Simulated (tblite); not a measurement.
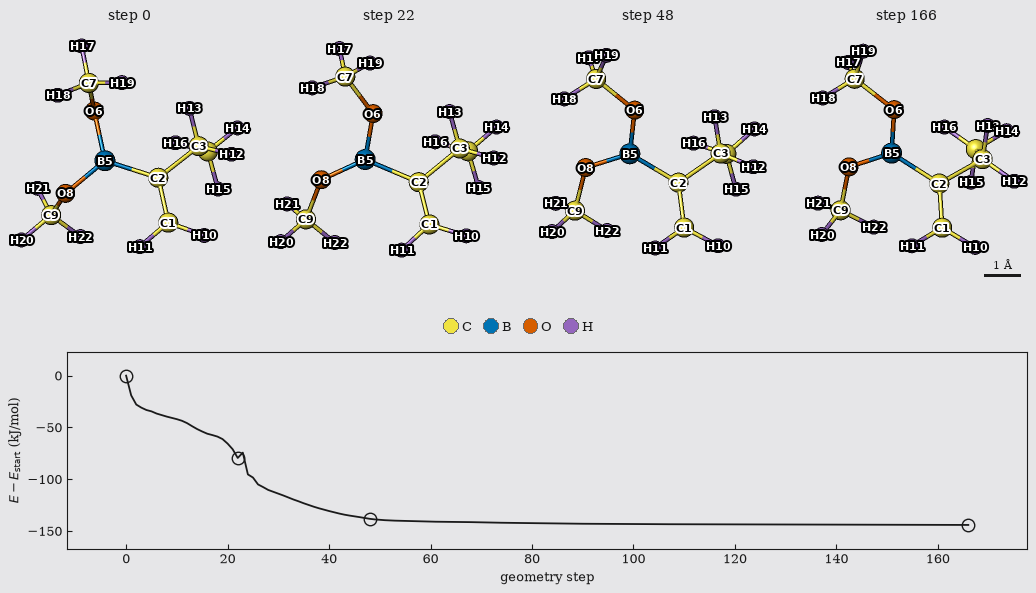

Frames of a relaxation of C$_{6}$H$_{13}$BO$_{2}$, marked on the history of the run. A ball-and-stick model, seen at a tilt.

All numbers below come from GFN2-xTB geometry optimisation, gas phase (tblite). 

Q: What happens along the run?

A: The atom that moves furthest after the best rigid fit is an H atom (1.35 Å). By element the largest moves are H 1.35 Å, O 1.32 Å, C 0.42 Å, B 0.38 Å. Near-neighbour distances that change, for instance: B–O 1.485 → 1.354 Å, B–O 1.465 → 1.360 Å, C–C 1.355 → 1.328 Å, C–H 1.116 → 1.092 Å. Bond angles that change, for instance: B–O–C 108.5° → 125.1°, B–O–C 108.6° → 122.3°, C–C–B 121.1° → 116.2°. Groups turn about C–O by about 105°, B–O by about 90°, B–O by about 85°. Over 166 geometry steps the energy falls by 144.1 kJ/mol. Cost: 2.1 s on 1 thread of Arm Neoverse N1 (shared host). From step 0 to 22: an O atom moves most (0.97 Å), energy −79.5 kJ/mol. From step 22 to 48: an H atom moves most (0.66 Å), energy −58.7 kJ/mol. From step 48 to 166: an H atom moves most (0.72 Å), energy −5.92 kJ/mol.
